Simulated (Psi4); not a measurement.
Run report: C₂H₆Sn, single-point calculation

The run: single-point calculation of C₂H₆Sn, SMILES C=[CH][SnH3]. Method and program: TPSSh/def2-TZVP, RKS, core potentials def2 (Psi4 1.11).

The geometry comes from this level: PBE0-D4/def2-TZVP.

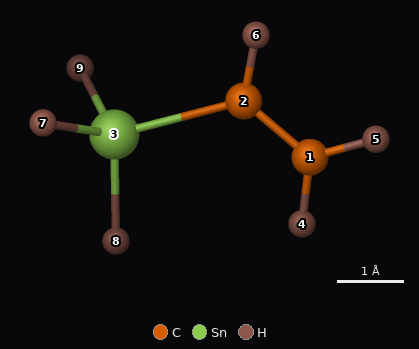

Fig. 1: The structure (ball-and-stick view, seen at a tilt; atoms are numbered from 1 in the order of the input). Sticks mark near contacts. Bond lengths as drawn: C–C 1.33 Å, C–H 1.09 Å, C–Sn 2.12 Å and H–Sn 1.71 Å.

**Results in brief**

```json
{"quantity": "outcome", "value": "converged"}
{"quantity": "total energy", "value": "−294.028955 hartree"}
{"quantity": "basis functions", "value": "148"}
{"quantity": "HOMO", "value": "−7.29 eV"}
{"quantity": "LUMO", "value": "−0.75 eV"}
{"quantity": "dipole moment", "value": "0.68 D"}
{"quantity": "hardware", "value": "1 thread of Intel Xeon (Granite Rapids), 16 GiB of memory available, shared host"}
{"quantity": "wall time", "value": "25 s"}
{"quantity": "peak memory", "value": "1.1 GiB"}
```

**The input (c2h6sn.inp)**
```
memory 1600 MB

molecule {
  0 1
  C     -0.820600     0.882900    -1.130100
  C      0.134500     0.815800    -0.210600
  Sn     0.550800    -0.958300     0.881400
  H     -1.448200     0.031400    -1.379700
  H     -1.023100     1.798200    -1.681800
  H      0.728200     1.704200    -0.007400
  H      2.163000    -1.459500     0.619700
  H     -0.528800    -2.163400     0.335600
  H      0.332800    -0.697500     2.555800
  symmetry c1
}

set globals {
  basis def2-TZVP
  scf_type df
  orbital_optimizer_package ooo
}

result, w = energy("tpssh", return_wfn=True)
```

Launch command:
```bash
psi4 c2h6sn.inp c2h6sn.out -n 1
```

**Log**
```
Psi4 1.11 release

   => Loading Basis Set <=

    Name: DEF2-TZVP
    Role: ORBITAL
    Keyword: BASIS

    !!!  WARNING: ECP capability is in beta. Please check occupations closely.  !!!

         ---------------------------------------------------------
                                   SCF
                              RKS Reference
                        1 Threads,   1525 MiB Core
         ---------------------------------------------------------

  ==> Geometry <==

    Molecular point group: c1
    Full point group: C1

    Geometry (in Angstrom), charge = 0, multiplicity = 1:

       Center              X                  Y                   Z               Mass
    ------------   -----------------  -----------------  -----------------  -----------------
         C           -1.207628429150     1.518519700635    -1.730563954954    12.000000000000
         C           -0.252528429150     1.451419700635    -0.811063954954    12.000000000000
         SN           0.163771570850    -0.322680299365     0.280936045046   119.902201630000
         H           -1.835228429150     0.667019700635    -1.980163954954     1.007825032230
         H           -1.410128429150     2.433819700635    -2.282263954954     1.007825032230
         H            0.341171570850     2.339819700635    -0.607863954954     1.007825032230
         H            1.775971570850    -0.823880299365     0.019236045046     1.007825032230
         H           -0.915828429150    -1.527780299365    -0.264863954954     1.007825032230
         H           -0.054228429150    -0.061880299365     1.955336045046     1.007825032230

  Running in c1 symmetry.

  Rotational constants: A =      0.97990  B =      0.10223  C =      0.09668 [cm^-1]
  Rotational constants: A =  29376.60154  B =   3064.86139  C =   2898.49376 [MHz]
  Nuclear repulsion =  122.419513177280152

  Charge       = 0
  Multiplicity = 1
  Electrons    = 40
  Nalpha       = 20
  Nbeta        = 20

  ==> Algorithm <==

  SCF Algorithm Type is DF.
  DIIS enabled.
  MOM disabled.
  Fractional occupation disabled.
  Guess Type is SAD.
  Energy threshold   = 1.00e-06
  Density threshold  = 1.00e-06
  Integral threshold = 1.00e-12

  ==> Primary Basis <==

  Basis Set: DEF2-TZVP
    Blend: DEF2-TZVP
    Number of shells: 62
    Number of basis functions: 148
    Number of Cartesian functions: 167
    Spherical Harmonics?: true
    Max angular momentum: 3

  Core potential: DEF2-TZVP
    Number of shells: 4
    Number of ECP primitives: 18
    Number of ECP core electrons: 28
    Max angular momentum: 3

  ==> DFT Potential <==

   => LibXC <=

    Version 7.1.2

   => Composite Functional: TPSSH <=

    TPSSh Hyb-GGA Exchange-Correlation Functional

    Deriv               =              1
    GGA                 =           TRUE
    Meta                =           TRUE

    Exchange Hybrid     =           TRUE
    MP2 Hybrid          =          FALSE

   => Exchange Functionals <=

    0.9000   Tao, Perdew, Staroverov & Scuseria

   => Exact (HF) Exchange <=

    0.1000               HF

   => Correlation Functionals <=

    1.0000   Tao, Perdew, Staroverov & Scuseria

   => LibXC Density Thresholds  <==

    XC_HYB_MGGA_XC_TPSSH:  1.00E-15

   => Molecular Quadrature <=

    Radial Scheme          =       TREUTLER
    Pruning Scheme         =           NONE
    Nuclear Scheme         =       TREUTLER

    Blocking Scheme        =         OCTREE
    BS radius alpha        =              1
    Pruning alpha          =              1
    Radial Points          =             75
    Spherical Points       =            302
    Total Points           =         195659
    Total Blocks           =           1507
    Max Points             =            256
    Max Functions          =            146
    Weights Tolerance      =       1.00E-15

   => Loading Basis Set <=

    Name: (DEF2-TZVP AUX)
    Role: JKFIT
    Keyword: DF_BASIS_SCF

  ==> Integral Setup <==

  DFHelper Memory: AOs need 0.084 GiB; user supplied 0.084 GiB.
  SCF_SUBTYPE=INCORE selected. In-core MEM_DF algorithm will be used.
  Using in-core AOs.

  ==> MemDFJK: Density-Fitted J/K Matrices <==

    J tasked:                   Yes
    K tasked:                   Yes
    wK tasked:                   No
    Memory [MiB]:                85
    Algorithm:                 Core
    Schwarz Cutoff:           1E-12
    Mask sparsity (%):       1.6253
    Fitting Condition:        1E-10

   => Auxiliary Basis Set <=

  Basis Set: (DEF2-TZVP AUX)
    Blend: DEF2-UNIVERSAL-JKFIT
    Number of shells: 132
    Number of basis functions: 476
    Number of Cartesian functions: 607
    Spherical Harmonics?: true
    Max angular momentum: 5

  Cached 50.0% of DFT collocation blocks in 0.805 [GiB].

  Minimum eigenvalue in the overlap matrix is 1.9763239068E-04.
  Reciprocal condition number of the overlap matrix is 2.7172026133E-05.
    Using symmetric orthogonalization.

  ==> Pre-Iterations <==

  SCF Guess: Superposition of Atomic Densities via on-the-fly atomic UHF (no occupation information).

 WARNING: Atomic UHF is not converging! Try casting from a smaller basis or call Rob at CCMST.
   -------------------------
    Irrep   Nso     Nmo
   -------------------------
     A        148     148
   -------------------------
    Total     148     148
   -------------------------

  ==> Iterations <==

                           Total Energy        Delta E     RMS |[F,P]|

   @DF-RKS iter SAD:  -292.48406612724983   -2.92484e+02   0.00000e+00
   @DF-RKS iter   1:  -293.54692178536033   -2.93547e+02   6.56029e-03 ADIIS+DIIS
   @DF-RKS iter   2:  -293.54692178536033    0.00000e+00   8.96107e-03 EDIIS+DIIS
   @DF-RKS iter   3:  -293.99945486588018   -4.52533e-01   1.63325e-03 EDIIS+DIIS
   @DF-RKS iter   4:  -294.01802468451854   -1.85698e-02   1.01397e-03 ADIIS+DIIS
   @DF-RKS iter   5:  -294.02762941689605   -9.60473e-03   3.36272e-04 ADIIS+DIIS
   @DF-RKS iter   6:  -294.02892044207744   -1.29103e-03   5.82194e-05 ADIIS+DIIS
   @DF-RKS iter   7:  -294.02895095293104   -3.05109e-05   2.01129e-05 DIIS
   @DF-RKS iter   8:  -294.02895441625054   -3.46332e-06   4.84842e-06 DIIS
   @DF-RKS iter   9:  -294.02895465697037   -2.40720e-07   2.02435e-06 DIIS
   @DF-RKS iter  10:  -294.02895468770532   -3.07350e-08   1.17384e-06 DIIS
   @DF-RKS iter  11:  -294.02895470179010   -1.40848e-08   1.25123e-07 Converged
  Energy and wave function converged.

  ==> Post-Iterations <==

   Electrons on quadrature grid:
      Ntotal   =   39.9999659747 ; deviation = -3.403e-05

    Orbital Energies [Eh]
    ---------------------

    Doubly Occupied:

       1A    -10.120747     2A    -10.118371     3A     -5.014610
       4A     -3.367969     5A     -3.367589     6A     -3.367157
       7A     -0.976184     8A     -0.975848     9A     -0.975490
      10A     -0.971661    11A     -0.971501    12A     -0.744582
      13A     -0.561280    14A     -0.492766    15A     -0.437756
      16A     -0.388507    17A     -0.317583    18A     -0.311366
      19A     -0.283670    20A     -0.267987

    Virtual:

      21A     -0.027464    22A      0.005776    23A      0.019471
      24A      0.028847    25A      0.041589    26A      0.063665
      27A      0.082495    28A      0.095801    29A      0.115180
      30A      0.120130    31A      0.157614    32A      0.170481
      33A      0.189540    34A      0.191323    35A      0.226649
      36A      0.246569    37A      0.252499    38A      0.289357
      39A      0.290745    40A      0.321570    41A      0.331918
      42A      0.358501    43A      0.370466    44A      0.404693
      45A      0.415603    46A      0.430306    47A      0.446990
      48A      0.465959    49A      0.467871    50A      0.505535
      51A      0.560716    52A      0.570607    53A      0.598206
      54A      0.654787    55A      0.673365    56A      0.713767
      57A      0.734415    58A      0.740822    59A      0.748598
      60A      0.800344    61A      0.849807    62A      0.884898
      63A      0.917827    64A      0.932087    65A      0.972092
      66A      1.012764    67A      1.023740    68A      1.039126
      69A      1.074482    70A      1.077163    71A      1.121609
      72A      1.165724    73A      1.176793    74A      1.240974
      75A      1.251139    76A      1.285625    77A      1.329559
      78A      1.463408    79A      1.465405    80A      1.559664
      81A      1.596930    82A      1.622595    83A      1.681423
      84A      1.684572    85A      1.705538    86A      1.736505
      87A      1.739279    88A      1.768823    89A      1.778502
      90A      1.798405    91A      1.817553    92A      1.839921
      93A      1.953853    94A      2.015459    95A      2.112592
      96A      2.165920    97A      2.242736    98A      2.254564
      99A      2.262743   100A      2.309827   101A      2.335572
     102A      2.374138   103A      2.392735   104A      2.397389
     105A      2.408221   106A      2.435041   107A      2.486100
     108A      2.502013   109A      2.577067   110A      2.580206
     111A      2.640042   112A      2.703517   113A      2.739111
     114A      2.799455   115A      2.799957   116A      2.839905
     117A      2.873962   118A      2.878314   119A      2.938471
     120A      2.958536   121A      3.090048   122A      3.127729
     123A      3.158958   124A      3.161133   125A      3.199249
     126A      3.292851   127A      3.356272   128A      3.395452
     129A      3.426010   130A      3.461873   131A      3.624577
     132A      3.702748   133A      3.747594   134A      3.811130
     135A      4.100916   136A      4.255595   137A      4.391085
     138A      4.393524   139A      4.595287   140A      4.650649
     141A      4.890626   142A     22.014079   143A     22.608664
     144A     36.442909   145A     36.888500   146A     36.920307
     147A     37.128644   148A    113.620965

    Final Occupation by Irrep:
              A
    DOCC [    20 ]
    NA   [    20 ]
    NB   [    20 ]

  @DF-RKS Final Energy:  -294.02895470178964

   => Energetics <=

    Nuclear Repulsion Energy =            122.4195131772801517
    One-Electron Energy =                -725.6494139931513701
    Two-Electron Energy =                 337.2857808818858985
    DFT Exchange-Correlation Energy =     -28.0848347678043027
    Empirical Dispersion Energy =           0.0000000000000000
    VV10 Nonlocal Energy =                  0.0000000000000000
    Total Energy =                       -294.0289547017896439

Computation Completed

Properties will be evaluated at   0.000000,   0.000000,   0.000000 [a0]

Properties computed using the SCF density matrix

 Multipole Moments:

 ------------------------------------------------------------------------------------
     Multipole            Electronic (a.u.)      Nuclear  (a.u.)        Total (a.u.)
 ------------------------------------------------------------------------------------

 L = 1.  Multiply by 2.5417464519 to convert [e a0] to [Debye]
 Dipole X            :         13.6532803          -13.7123009           -0.0590206
 Dipole Y            :        -25.7611779           25.9795542            0.2183763
 Dipole Z            :         22.9692038          -23.1108936           -0.1416898
 Magnitude           :                                                    0.2669225

 ------------------------------------------------------------------------------------

	total time  =         24 seconds =       0.40 minutes

    Psi4 run time: 0:00:23.31
```

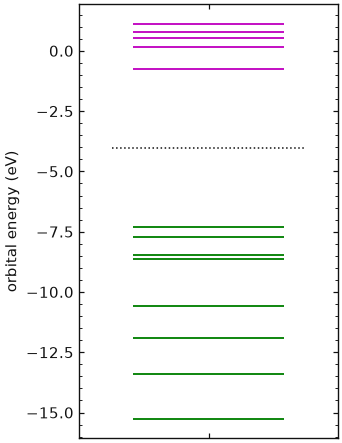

Fig. 2: Orbital energies near the frontier; the dotted line parts filled from empty levels, and levels within 0.02 eV of each other stand side by side. Highest filled −7.29 eV, lowest empty −0.75 eV, 6.54 eV apart.
